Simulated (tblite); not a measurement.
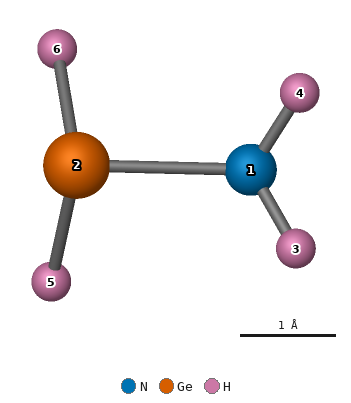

Fig. 1: The input geometry (ball-and-stick view, seen at a tilt; atoms are numbered from 1 in the order of the input). Sticks mark near contacts. Bond lengths as drawn: Ge–H 1.57 Å, Ge–N 1.83 Å and H–N 1.01 Å.

**GeNH₄: frequency calculation**

GeNH₄, multiplicity 2, SMILES [NH2][GeH2], computed with GFN2-xTB harmonic vibrations, gas phase (tblite 0.8.0).

It belongs to a series of runs on one base structure; here: X = H replaced by NH2.

## Input
```
{"job": {"kind": "ir", "xc": "GFN2-xTB", "basis": "xTB"}, "charge": 0, "multiplicity": 2}
N      0.836371    -0.049583    -0.151148
Ge    -0.836017     0.060332     0.595308
H      1.370340    -0.897171    -0.022606
H      1.460258     0.739386    -0.061089
H     -1.482195    -1.147717    -0.162997
H     -1.345634     1.296744    -0.219044
```

The first line tells a small driver script what to run in tblite; the rest is the geometry in Å.

Hardware: 1 CPU thread, shared host.

Launched with:
```bash
OMP_NUM_THREADS=1 python <driver script> task.json out
```

## What the program printed
```
mode    cm-1     km/mol
  1     307.3      2.92
  2     510.6     88.36
  3     545.9      1.05
  4     582.3    133.28
  5     669.7    134.12
  6     758.6     98.73
  7     791.2    213.18
  8    1464.4    285.70
  9    1496.4     99.47
 10    1634.9    905.67
 11    3428.6      0.78
 12    3457.7      0.99
```

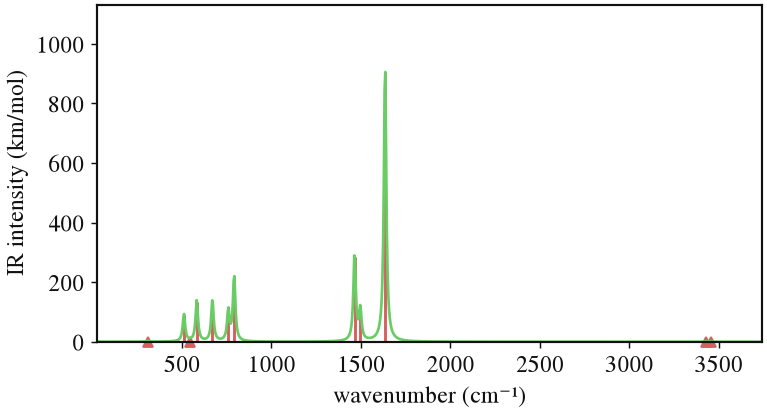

Fig. 2: Harmonic infrared spectrum, unscaled: sticks (degenerate modes added up, dark ones marked on the axis) with a Lorentzian envelope of 16 cm⁻¹ full width, scaled to the tallest stick. 12 modes from 307 to 3458 cm⁻¹, none imaginary. The strongest line is at 1635 cm⁻¹ (906 km/mol). All modes, in cm⁻¹ (km/mol): 307 (2.9), 511 (88), 546 (1.1), 582 (133), 670 (134), 759 (99), 791 (213), 1464 (286), 1496 (99), 1635 (906), 3429 (0.8), 3458 (1.0).

## Key numbers

```tsv
quantity	value
outcome	converged
total energy	−186.1117 eV
zero-point energy	22.3700 kcal/mol
peak memory	0.18 GiB
```

Time and hardware: the GFN2-xTB harmonic vibrations run behind this (6 atoms in its input) took 0.03 s of wall time on one thread of AMD EPYC 9R45. The machine was shared with other jobs.
